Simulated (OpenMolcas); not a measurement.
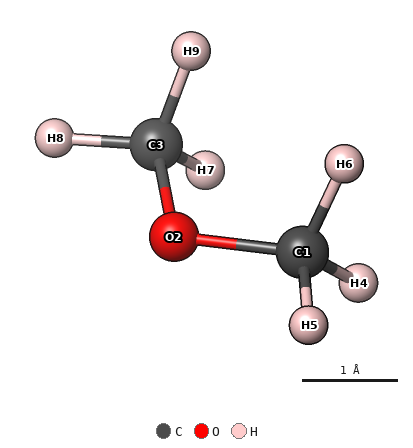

Figure 1. The structure as given in the input (ball-and-stick view, seen at a tilt; atoms are numbered from 1 in the order of the input). Bond lengths as drawn: C–H 1.09 to 1.10 Å and C–O 1.40 Å.

## Run report: C2H6O, single-point calculation (part 1 of 2)

System: C2H6O, SMILES COC.
Method: RI-MP2/aug-pcseg-1, RHF (OpenMolcas 26.06).

The geometry comes from this level: PBE0-D4/def2-TZVP.

Input:
```
>>> EXPORT MOLCAS_PRINT=2
&GATEWAY
BasLib=$CurrDir
Coord
9
angstrom
C       -0.413190       0.872670      -0.645330
O        0.563380      -0.127830      -0.595980
C        0.479050      -0.887610       0.575660
H       -1.427650       0.449000      -0.618190
H       -0.283130       1.417120      -1.580990
H       -0.312930       1.577090       0.193180
H       -0.493490      -1.394000       0.659910
H        1.266920      -1.640470       0.540090
H        0.621040      -0.265980       1.471640
Basis=aug-pcseg-1
Group=NoSym
RICD
&SEWARD
&SCF
PrOrbitals=0
&MBPT2
Frozen=3
```

Run on 1 thread of Arm Neoverse V1, 24 GiB of memory available, shared host.

Command:
```bash
export MOLCAS_MEM=1860
pymolcas job.inp > job.log
```

What the program printed:
```
--- Start Module: gateway ---

                                              &GATEWAY

                       available to each process: 1.9 GB of memory, 1 thread

 Basis Set     1 Label: C.AUG-PCSEG-1
 Basis set is read from library:.
 basistype.tbl is not found

 Basis Set     2 Label: O.AUG-PCSEG-1
 Basis set is read from library:.
 basistype.tbl is not found

 Basis Set     3 Label: C.AUG-PCSEG-1
 Basis set is read from library:.
 basistype.tbl is not found

 Basis Set     4 Label: H.AUG-PCSEG-1
 Basis set is read from library:.
 basistype.tbl is not found

++    Symmetry information:
      ---------------------

                    Character Table for C1

                             E
                    a        1  x, y, xy, Rz, z, xz, Ry, yz, Rx, I
--

++    Basis set information:
      ----------------------

      Basis set label: C.AUG-PCSEG-1.........

      Electronic valence basis set:
      ------------------
      Associated Effective Charge   6.000000 au
      Associated Actual Charge      6.000000 au
      Nuclear Model: Point charge

      Shell  nPrim  nBasis  Cartesian Spherical Contaminant
         s       9       4        X
         p       5       3        X
         d       2       2                 X

      Basis set label: O.AUG-PCSEG-1.........

      Electronic valence basis set:
      ------------------
      Associated Effective Charge   8.000000 au
      Associated Actual Charge      8.000000 au
      Nuclear Model: Point charge

      Shell  nPrim  nBasis  Cartesian Spherical Contaminant
         s       9       4        X
         p       5       3        X
         d       2       2                 X

      Basis set label: C.AUG-PCSEG-1.........

      Electronic valence basis set:
      ------------------
      Associated Effective Charge   6.000000 au
      Associated Actual Charge      6.000000 au
      Nuclear Model: Point charge

      Shell  nPrim  nBasis  Cartesian Spherical Contaminant
         s       9       4        X
         p       5       3        X
         d       2       2                 X

      Basis set label: H.AUG-PCSEG-1.........

      Electronic valence basis set:
      ------------------
      Associated Effective Charge   1.000000 au
      Associated Actual Charge      1.000000 au
      Nuclear Model: Point charge

      Shell  nPrim  nBasis  Cartesian Spherical Contaminant
         s       5       3        X
         p       2       2        X
--

++    Molecular structure info:
      -------------------------

                    ************************************************
                    **** Cartesian Coordinates / bohr, angstrom ****
                    ************************************************

     Center  Label                x              y              z                     x              y              z
        1      C1              -0.780816       1.649107      -1.219497             -0.413190       0.872670      -0.645330
        2      O2               1.064634      -0.241564      -1.126239              0.563380      -0.127830      -0.595980
        3      C3               0.905273      -1.677340       1.087840              0.479050      -0.887610       0.575660
        4      H4              -2.697868       0.848487      -1.168210             -1.427650       0.449000      -0.618190
        5      H5              -0.535038       2.677969      -2.987638             -0.283130       1.417120      -1.580990
        6      H6              -0.591352       2.980268       0.365057             -0.312930       1.577090       0.193180
        7      H7              -0.932561      -2.634278       1.247049             -0.493490      -1.394000       0.659910
        8      H8               2.394132      -3.100039       1.020622              1.266920      -1.640470       0.540090
        9      H9               1.173596      -0.502629       2.780997              0.621040      -0.265980       1.471640

                    ***************************************
                    *    InterNuclear Distances / bohr    *
                    ***************************************

               1 C1            2 O2            3 C3            4 H4            5 H5            6 H6
    1 C1       0.000000
    2 O2       2.643675        0.000000
    3 C3       4.385425        2.643670        0.000000
    4 H4       2.078151        3.917447        4.944915        0.000000
    5 H5       2.060409        3.814109        6.136182        3.366772        0.000000
    6 H6       2.078148        3.917455        4.945262        3.366423        3.366767        0.000000
    7 H7       4.945126        3.917444        2.078151        4.591235        6.805187        5.693634
    8 H8       6.136189        3.814113        2.060410        6.805167        7.617845        6.805367
    9 H9       4.945062        3.917463        2.078153        5.692976        6.805349        4.591555

               7 H7            8 H8            9 H9
    7 H7       0.000000
    8 H8       3.366762        0.000000
    9 H9       3.366425        3.366773        0.000000

                    *******************************************
                    *    InterNuclear Distances / angstrom    *
                    *******************************************

               1 C1            2 O2            3 C3            4 H4            5 H5            6 H6
    1 C1       0.000000
    2 O2       1.398973        0.000000
    3 C3       2.320667        1.398970        0.000000
    4 H4       1.099710        2.073024        2.616736        0.000000
    5 H5       1.090322        2.018340        3.247128        1.781619        0.000000
    6 H6       1.099708        2.073028        2.616920        1.781435        1.781617        0.000000
    7 H7       2.616848        2.073022        1.099710        2.429577        3.601150        3.012941
    8 H8       3.247131        2.018342        1.090322        3.601139        4.031190        3.601245
    9 H9       2.616814        2.073032        1.099711        3.012593        3.601236        2.429746

               7 H7            8 H8            9 H9
    7 H7       0.000000
    8 H8       1.781614        0.000000
    9 H9       1.781435        1.781620        0.000000

                    **************************************
                    *    Valence Bond Angles / degree    *
                    **************************************
                          Atom centers                 Phi
                      2 O2       1 C1       4 H4       111.56
                      2 O2       1 C1       5 H5       107.71
                      2 O2       1 C1       6 H6       111.57
                      4 H4       1 C1       5 H5       108.88
                      4 H4       1 C1       6 H6       108.18
                      5 H5       1 C1       6 H6       108.88
                      1 C1       2 O2       3 C3       112.08
                      2 O2       3 C3       7 H7       111.56
                      2 O2       3 C3       8 H8       107.71
                      2 O2       3 C3       9 H9       111.57
                      7 H7       3 C3       8 H8       108.88
                      7 H7       3 C3       9 H9       108.18
                      8 H8       3 C3       9 H9       108.88

           ***************************************************************
           *              Valence Dihedral Angles / degree               *
           ***************************************************************
                    Atom centers                       Phi1     Phi2     Theta
           3 C3       2 O2       1 C1       4 H4        112.08   111.56   -60.55
           3 C3       2 O2       1 C1       5 H5        112.08   107.71  -179.99
           3 C3       2 O2       1 C1       6 H6        112.08   111.57    60.58
           1 C1       2 O2       3 C3       7 H7        112.08   111.56    60.57
           1 C1       2 O2       3 C3       8 H8        112.08   107.71  -180.00
           1 C1       2 O2       3 C3       9 H9        112.08   111.57   -60.56
--

            Nuclear Potential Energy             84.35549665 au

--- Stop Module: gateway /rc=_RC_ALL_IS_WELL_ ---

--- Start Module: seward ---

                                              &SEWARD

                       available to each process: 1.9 GB of memory, 1 thread

               SEWARD will generate:
                  Multipole Moment integrals up to order  2
                  Kinetic Energy integrals
                  Nuclear Attraction integrals (point charge)
                  One-Electron Hamiltonian integrals
                  Velocity integrals
                  Orbital angular momentum around (  0.3763  -0.0854  -0.3980 )
                  Velocity quadrupole around (  0.3763  -0.0854  -0.3980 )
                  RI decomposed two-electron repulsion integrals stored Cholesky style
                   - acCD auxiliary basis
                   - CD Threshold:   1.00E-04

                   Integrals are discarded if absolute value <: 1.00E-14
                   Integral cutoff threshold is set to       <: 1.00E-16

            Nuclear Potential Energy             84.35549665 au

      Basis set specifications :
      Symmetry species         a
      Basis functions          123

--- Stop Module: seward /rc=_RC_ALL_IS_WELL_ ---
--- Module seward spent 1 second ---

--- Start Module: scf ---

                                                &SCF

                       available to each process: 1.9 GB of memory, 1 thread

++    Input section:
      --------------

      Header of the integral files:

      Cartesian coordinates in angstrom:
      -----------------------------------------------------
      No.  Label        X            Y            Z
      -----------------------------------------------------
       1   C1        -0.41319000   0.87267000  -0.64533000
       2   O2         0.56338000  -0.12783000  -0.59598000
       3   C3         0.47905000  -0.88761000   0.57566000
       4   H4        -1.42765000   0.44900000  -0.61819000
       5   H5        -0.28313000   1.41712000  -1.58099000
       6   H6        -0.31293000   1.57709000   0.19318000
       7   H7        -0.49349000  -1.39400000   0.65991000
       8   H8         1.26692000  -1.64047000   0.54009000
       9   H9         0.62104000  -0.26598000   1.47164000
      -----------------------------------------------------
      Nuclear repulsion energy =   84.35549665
--

++    Orbital specifications:
      -----------------------

      Symmetry species               1
                                     a
      Frozen orbitals                0
      Occupied orbitals             13
      Secondary orbitals           110
      Deleted orbitals               0
      Total number of orbitals     123
      Number of basis functions    123
--

      Molecular charge                           0.000

++    Optimization specifications:
      ----------------------------
```

Cost: the OpenMolcas run behind this (9 atoms in its input) took 4.8 s of wall time on one thread of Arm Neoverse V1. The machine was shared with other jobs.
